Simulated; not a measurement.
Nudged elastic band, with input and output: C₄H₅Br

System: C₄H₅Br, SMILES C=CC=CBr.
Method: RKS PBE0-D4/def2-SVP.

One setting was made poor on purpose. It belongs to a series of runs on one base structure; here: band between the two ends. Figures and captions count atoms from 1; the log counts them from 0 in places.

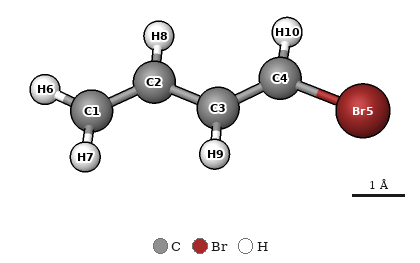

**Figure 1.** The structure as given in the input (ball-and-stick view, seen at an oblique angle; atoms are numbered from 1 in the order of the input). Bond lengths as drawn: Br–C 1.87 Å, C–C 1.34 to 1.45 Å and C–H 1.09 to 1.10 Å.

**Results in brief**

- outcome: converged
- highest image above the start: 0.318 eV
- highest image above the end: 0.181 eV
- hardware: 2 threads of Arm Neoverse V2, 24 GiB of memory available, shared host
- wall time: 3.9 min (CPU time 7.5 min)
- peak memory: 0.27 GiB

**Remarks**

A deliberately poor setting: straight start. Whether the highest image is a saddle point, and of what order, was not checked.

**Input**
```yaml
crystal:
  periodic: [false, false, false]
  atoms:
    - { symbol: C, position_ang: [-0.647321, -1.301903, 1.245696] }
    - { symbol: C, position_ang: [-0.177038, -0.775958, 0.105571] }
    - { symbol: C, position_ang: [0.156917, 0.626996, -0.06266] }
    - { symbol: C, position_ang: [0.621645, 1.129104, -1.214754] }
    - { symbol: Br, position_ang: [1.052285, 2.93396, -1.454073] }
    - { symbol: H, position_ang: [-0.886221, -2.364851, 1.324881] }
    - { symbol: H, position_ang: [-0.806666, -0.684249, 2.134811] }
    - { symbol: H, position_ang: [-0.029999, -1.424901, -0.765836] }
    - { symbol: H, position_ang: [0.015599, 1.290429, 0.79733] }
    - { symbol: H, position_ang: [0.783899, 0.520274, -2.107866] }
basis:
  gaussian: { orbitals: def2-SVP }
hamiltonian:
  xc: pbe0
  dispersion: d4
neb:
  order_check: false
  images: 9
  f_tol: 0.03
  max_iterations: 45
  initial_path: linear
  final_atoms:
    - { symbol: C, position_ang: [-0.93289565, -1.18243915, 0.71423672] }
    - { symbol: C, position_ang: [0.33990301, -0.83956984, 0.47751011] }
    - { symbol: C, position_ang: [0.8000392, 0.44399511, -0.05353613] }
    - { symbol: C, position_ang: [0.09283294, 1.19890022, -0.90269095] }
    - { symbol: Br, position_ang: [0.68182757, 2.86009641, -1.53770867] }
    - { symbol: H, position_ang: [-1.18907716, -2.17561632, 1.09047802] }
    - { symbol: H, position_ang: [-1.7573628, -0.48038525, 0.55768199] }
    - { symbol: H, position_ang: [1.13106566, -1.56225395, 0.70997347] }
    - { symbol: H, position_ang: [1.79524579, 0.78460949, 0.2515074] }
    - { symbol: H, position_ang: [-0.87847856, 0.90156427, -1.30435197] }
```

Command:
```bash
dft run input.yaml --threads 2 --pin off --max-ram 3072MiB --backend cpu --events-out ev --progress --plain --runs-dir out
```

**Output**
```
Engine: dft, aarch64-unknown-linux-gnu
Functional definition: PBE0
  parameter a = 0.25
  parameter kappa = 0.804
  parameter beta = 0.06672455060314922
  exchange = (1 - a)*pbe_x(kappa = kappa, mu = beta*pi^2/3) + a*exact_x
  correlation = pbe_c(beta = beta)
1268 factors; integrals over basis functions are off by at most 4.4e-4 eV
mean field evaluation 1: about -74243.1358 eV, gradient 4.9e1 eV
mean field evaluation 2: about -74239.4653 eV, gradient 6.0e1 eV
mean field evaluation 4: about -74249.7403 eV, gradient 5.8e0 eV
mean field evaluation 8: about -74249.8555 eV, gradient 1.1e-1 eV
mean field evaluation 16: about -74249.8556 eV, gradient 1.2e-5 eV
mean field -74249.85557984 eV, -2728.6318641994 hartree, gradient 1.2e-5 eV, S^2 0.000000; 0 other end points of the search recorded, 0 dependent functions left out
the calculation of the forces begins
reference -74249.85560540 eV, -2728.6318651388 hartree; 32, 32 occupied and 81, 81 virtual orbitals, 1268 factors
1268 factors; integrals over basis functions are off by at most 7.2e-4 eV
mean field evaluation 32: about -74249.7121 eV, gradient 7.4e-5 eV
mean field -74249.71207978 eV, -2728.6265906694 hartree, gradient 7.4e-5 eV, S^2 0.000000; 0 other end points of the search recorded, 0 dependent functions left out
[... from here on the field's lines of each further geometry are left out, up to the last ...]
NEB iter   1: max|band force component| = 1.168e1 eV/Å  barrier→ = 7.3545 eV  barrier← = 7.2171 eV  Δτ_max = 0.2000 Å  (288 SCF iters)
NEB iter   2: max|band force component| = 2.658e0 eV/Å  barrier→ = 0.9877 eV  barrier← = 0.8502 eV  Δτ_max = 0.0751 Å  (268 SCF iters)
NEB iter   3: max|band force component| = 1.117e0 eV/Å  barrier→ = 0.4708 eV  barrier← = 0.3333 eV  Δτ_max = 0.1610 Å  (276 SCF iters)
NEB iter   4: max|band force component| = 9.445e-1 eV/Å  barrier→ = 0.3535 eV  barrier← = 0.2160 eV  Δτ_max = 0.1427 Å  (271 SCF iters)
NEB iter   5: max|band force component| = 3.296e-1 eV/Å  barrier→ = 0.3274 eV  barrier← = 0.1899 eV  CI = image 5  Δτ_max = 0.0913 Å  (270 SCF iters)
NEB iter   6: max|band force component| = 1.981e-1 eV/Å  barrier→ = 0.3193 eV  barrier← = 0.1818 eV  CI = image 5  Δτ_max = 0.0223 Å  (270 SCF iters)
NEB iter   7: max|band force component| = 1.112e-1 eV/Å  barrier→ = 0.3185 eV  barrier← = 0.1810 eV  CI = image 5  Δτ_max = 0.0104 Å  (252 SCF iters)
NEB iter   8: max|band force component| = 4.518e-2 eV/Å  barrier→ = 0.3182 eV  barrier← = 0.1807 eV  CI = image 5  Δτ_max = 0.0025 Å  (219 SCF iters)
the calculation of the forces begins
reference -74249.69860663 eV, -2728.6260955404 hartree; 32, 32 occupied and 81, 81 virtual orbitals, 1268 factors
1268 factors; integrals over basis functions are off by at most 3.4e-4 eV
mean field -74249.53568365 eV, -2728.6201082311 hartree, gradient 4.7e-5 eV, S^2 0.000000; 1 other end points of the search recorded, 0 dependent functions left out
the calculation of the forces begins
reference -74249.53571072 eV, -2728.6201092261 hartree; 32, 32 occupied and 81, 81 virtual orbitals, 1268 factors
NEB iter   9: max|band force component| = 1.186e-2 eV/Å  barrier→ = 0.3182 eV  barrier← = 0.1807 eV  CI = image 5  Δτ_max = 0.0000 Å  (435 SCF iters)
```

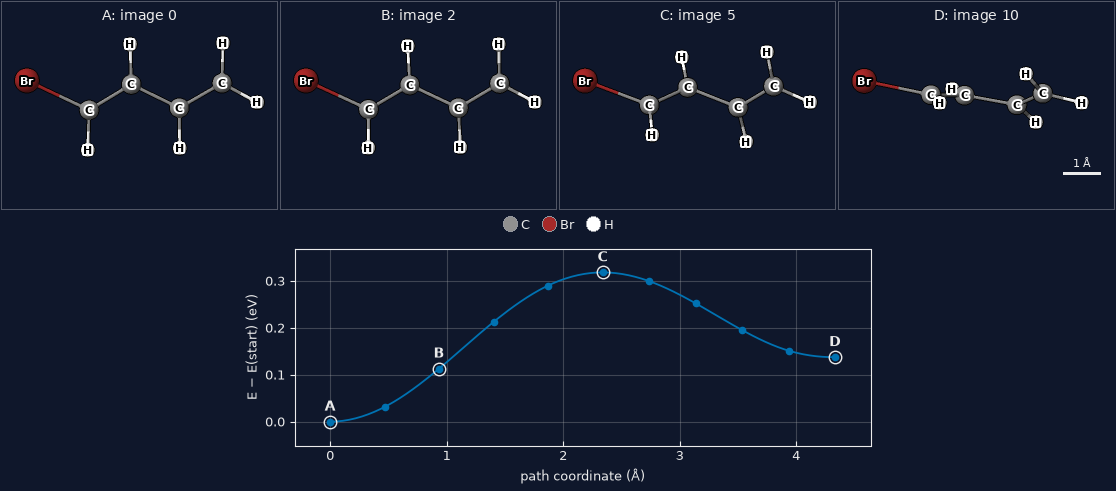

**Figure 2.** Images of the last band (counted from 0; ball-and-stick, seen on its broad side) above the energy along the path; the line is a cubic interpolation that uses the forces. The highest image is number 5, 0.318 eV above the start and 0.181 eV above the end (the climbing image); the end lies 0.137 eV above the start. The path is 4.33 Å long. The band converged in 9 iterations.

```
Total energy: -74249.71200451 eV, -2728.6265879032 hartree
Atom 0 at    -0.831200    -1.352368     0.867167 Å, force     0.000731    -0.008178    -0.001491 eV/Å
Atom 1 at     0.213492    -0.876378     0.187816 Å, force    -0.000126     0.004298    -0.002181 eV/Å
Atom 2 at     0.554600     0.560728     0.078966 Å, force     0.000948    -0.001426     0.005927 eV/Å
Atom 3 at     0.270891     1.287315    -1.001620 Å, force     0.001637     0.007935    -0.003570 eV/Å
Atom 4 at     0.709052     3.106589    -1.167156 Å, force    -0.001226    -0.003529     0.000519 eV/Å
Atom 5 at    -1.025295    -2.426756     0.924549 Å, force    -0.001379     0.000060     0.000823 eV/Å
Atom 6 at    -1.528493    -0.687805     1.386200 Å, force    -0.000535     0.004731     0.001019 eV/Å
Atom 7 at     0.888494    -1.581055    -0.316308 Å, force     0.001054    -0.001795    -0.000827 eV/Å
Atom 8 at     1.073456     1.033993     0.921953 Å, force     0.000293     0.000667     0.000488 eV/Å
Atom 9 at    -0.241896     0.884638    -1.878467 Å, force    -0.001397    -0.002763    -0.000707 eV/Å
Dipole moment:    -0.058545    -0.302160     0.067722 e Å
this run last wrote the band of iteration 9 to [file]
```

**The last band as extended XYZ (Å, eV, eV/Å)**
```
10
Properties=species:S:1:pos:R:3:forces:R:3 image=0 energy=-74250.03016
C    -0.6473   -1.3019    1.2457    0.0076  -0.0090  -0.0109
C    -0.1770   -0.7760    0.1056   -0.0016   0.0105  -0.0032
C     0.1569    0.6270   -0.0627   -0.0070  -0.0079   0.0087
C     0.6216    1.1291   -1.2148   -0.0015  -0.0106  -0.0109
Br    1.0523    2.9340   -1.4541    0.0045   0.0047  -0.0005
H    -0.8862   -2.3649    1.3249   -0.0016   0.0058   0.0075
H    -0.8067   -0.6842    2.1348   -0.0013  -0.0004  -0.0003
H    -0.0300   -1.4249   -0.7658    0.0017   0.0022   0.0032
H     0.0156    1.2904    0.7973   -0.0001  -0.0006   0.0003
H     0.7839    0.5203   -2.1079   -0.0006   0.0054   0.0060
10
Properties=species:S:1:pos:R:3:forces:R:3 image=1 energy=-74249.99876
C    -0.6917   -1.3125    1.1988    0.0137  -0.0051   0.0102
C    -0.0780   -0.7993    0.1238   -0.0237   0.0051  -0.0095
C     0.2584    0.6079   -0.0209   -0.0261   0.0065  -0.0062
C     0.5698    1.1587   -1.2014    0.0158  -0.0021  -0.0015
Br    0.9573    2.9762   -1.4223    0.0167  -0.0013   0.0020
H    -0.9492   -2.3723    1.2558    0.0149  -0.0052   0.0091
H    -0.9799   -0.6804    2.0442    0.0461  -0.0133   0.0313
H     0.1758   -1.4571   -0.7157   -0.0523   0.0141  -0.0271
H     0.2274    1.2360    0.8759   -0.0615   0.0094  -0.0088
H     0.5931    0.5916   -2.1351    0.0564  -0.0081   0.0004
10
Properties=species:S:1:pos:R:3:forces:R:3 image=2 energy=-74249.91706
C    -0.7324   -1.3213    1.1371    0.0211  -0.0087   0.0212
C     0.0111   -0.8224    0.1420   -0.0325   0.0070  -0.0157
C     0.3495    0.5930    0.0137   -0.0356   0.0099  -0.0056
C     0.5061    1.1888   -1.1739    0.0299  -0.0042  -0.0077
Br    0.8796    3.0129   -1.3741    0.0188   0.0003   0.0013
H    -0.9886   -2.3824    1.1786    0.0159  -0.0072   0.0135
H    -1.1430   -0.6751    1.9190    0.0683  -0.0212   0.0623
H     0.3738   -1.4941   -0.6451   -0.0798   0.0236  -0.0536
H     0.4422    1.1867    0.9297   -0.0994   0.0131  -0.0026
H     0.3849    0.6627   -2.1239    0.0933  -0.0125  -0.0131
10
Properties=species:S:1:pos:R:3:forces:R:3 image=3 energy=-74249.81751
C    -0.7703   -1.3308    1.0606    0.0197  -0.0091   0.0252
C     0.0875   -0.8438    0.1584   -0.0259   0.0065  -0.0165
C     0.4272    0.5818    0.0409   -0.0299   0.0093  -0.0004
C     0.4318    1.2211   -1.1319    0.0310  -0.0053  -0.0138
Br    0.8185    3.0461   -1.3145    0.0144   0.0023   0.0009
H    -1.0088   -2.3964    1.0993    0.0108  -0.0067   0.0121
H    -1.2915   -0.6740    1.7638    0.0581  -0.0190   0.0703
H     0.5612   -1.5302   -0.5541   -0.0713   0.0208  -0.0626
H     0.6572    1.1387    0.9564   -0.0961   0.0128   0.0109
H     0.1703    0.7364   -2.0758    0.0892  -0.0116  -0.0260
10
Properties=species:S:1:pos:R:3:forces:R:3 image=4 energy=-74249.74004
C    -0.8040   -1.3414    0.9701    0.0121  -0.0070   0.0151
C     0.1539   -0.8621    0.1732   -0.0160  -0.0013  -0.0102
C     0.4942    0.5716    0.0622   -0.0124   0.0142   0.0024
C     0.3518    1.2546   -1.0746    0.0164  -0.0054  -0.0109
Br    0.7643    3.0773   -1.2454    0.0081   0.0027   0.0002
H    -1.0190   -2.4120    1.0161    0.0046  -0.0042   0.0083
H    -1.4209   -0.6786    1.5847    0.0286  -0.0100   0.0451
H     0.7342   -1.5602   -0.4437   -0.0371   0.0099  -0.0424
H     0.8692    1.0881    0.9540   -0.0549   0.0071   0.0141
H    -0.0406    0.8116   -1.9933    0.0507  -0.0059  -0.0216
10
Properties=species:S:1:pos:R:3:forces:R:3 image=6 energy=-74249.73059
C    -0.8462   -1.3645    0.7657   -0.0011   0.0025  -0.0177
C     0.2621   -0.8861    0.1975    0.0071  -0.0060   0.0059
C     0.6027    0.5493    0.0917    0.0170   0.0089   0.0042
C     0.2035    1.3167   -0.9223   -0.0149  -0.0102   0.0083
Br    0.6531    3.1343   -1.0776   -0.0074   0.0003  -0.0012
H    -1.0280   -2.4409    0.8273   -0.0076   0.0055  -0.0034
H    -1.5994   -0.7008    1.2007   -0.0153   0.0087  -0.0375
H     1.0034   -1.5914   -0.2029    0.0201  -0.0043   0.0357
H     1.2358    0.9849    0.8753    0.0355  -0.0095  -0.0197
H    -0.4040    0.9475   -1.7522   -0.0334   0.0042   0.0255
10
Properties=species:S:1:pos:R:3:forces:R:3 image=7 energy=-74249.77787
C    -0.8539   -1.3729    0.6592   -0.0022   0.0057  -0.0234
C     0.3080   -0.8939    0.2089    0.0130  -0.0018   0.0101
C     0.6499    0.5364    0.1008    0.0216  -0.0008   0.0015
C     0.1414    1.3400   -0.8343   -0.0195  -0.0048   0.0165
Br    0.5922    3.1579   -0.9824   -0.0137  -0.0042  -0.0009
H    -1.0314   -2.4499    0.7238   -0.0104   0.0086  -0.0091
H    -1.6516   -0.7086    1.0044   -0.0199   0.0159  -0.0609
H     1.0986   -1.5990   -0.0822    0.0269  -0.0087   0.0585
H     1.3848    0.9387    0.8094    0.0544  -0.0106  -0.0349
H    -0.5548    1.0002   -1.6046   -0.0503   0.0007   0.0425
10
Properties=species:S:1:pos:R:3:forces:R:3 image=8 energy=-74249.83497
C    -0.8541   -1.3765    0.5523   -0.0018   0.0048  -0.0202
C     0.3504   -0.9002    0.2229    0.0121   0.0019   0.0106
C     0.6957    0.5229    0.1051    0.0184  -0.0061  -0.0012
C     0.0864    1.3566   -0.7415   -0.0145  -0.0007   0.0166
Br    0.5276    3.1759   -0.8864   -0.0149  -0.0066  -0.0004
H    -1.0351   -2.4527    0.6191   -0.0089   0.0095  -0.0100
H    -1.6849   -0.7089    0.7987   -0.0132   0.0174  -0.0622
H     1.1723   -1.6064    0.0453    0.0202  -0.0088   0.0589
H     1.5179    0.8986    0.7260    0.0488  -0.0083  -0.0389
H    -0.6930    1.0397   -1.4383   -0.0461  -0.0031   0.0468
10
Properties=species:S:1:pos:R:3:forces:R:3 image=9 energy=-74249.87884
C    -0.8481   -1.3796    0.4499    0.0004   0.0016  -0.0104
C     0.3853   -0.9049    0.2397    0.0053   0.0016   0.0062
C     0.7362    0.5106    0.1023    0.0087  -0.0032  -0.0022
C     0.0399    1.3701   -0.6490   -0.0060   0.0008   0.0091
Br    0.4708    3.1894   -0.7971   -0.0073  -0.0041  -0.0008
H    -1.0344   -2.4540    0.5238   -0.0042   0.0052  -0.0041
H    -1.7032   -0.7102    0.5829   -0.0038   0.0083  -0.0366
H     1.2235   -1.6107    0.1809    0.0067  -0.0035   0.0338
H     1.6324    0.8640    0.6249    0.0234  -0.0047  -0.0248
H    -0.8194    1.0742   -1.2551   -0.0232  -0.0019   0.0299
10
Properties=species:S:1:pos:R:3:forces:R:3 image=10 energy=-74249.89268
C    -0.8400   -1.3946    0.3628   -0.0044  -0.0001   0.0039
C     0.4026   -0.9055    0.2609    0.0009   0.0008  -0.0032
C     0.7607    0.5026    0.0870    0.0009   0.0026   0.0017
C     0.0027    1.3921   -0.5652   -0.0008   0.0015  -0.0013
Br    0.4592    3.2007   -0.7400    0.0012  -0.0010   0.0010
H    -1.0172   -2.4676    0.4670    0.0025   0.0004  -0.0004
H    -1.7179   -0.7417    0.3632    0.0001   0.0010  -0.0012
H     1.2483   -1.6002    0.3276    0.0005  -0.0010  -0.0011
H     1.7210    0.8300    0.4995    0.0004  -0.0008   0.0012
H    -0.9362    1.1329   -1.0596   -0.0012  -0.0034  -0.0006
```
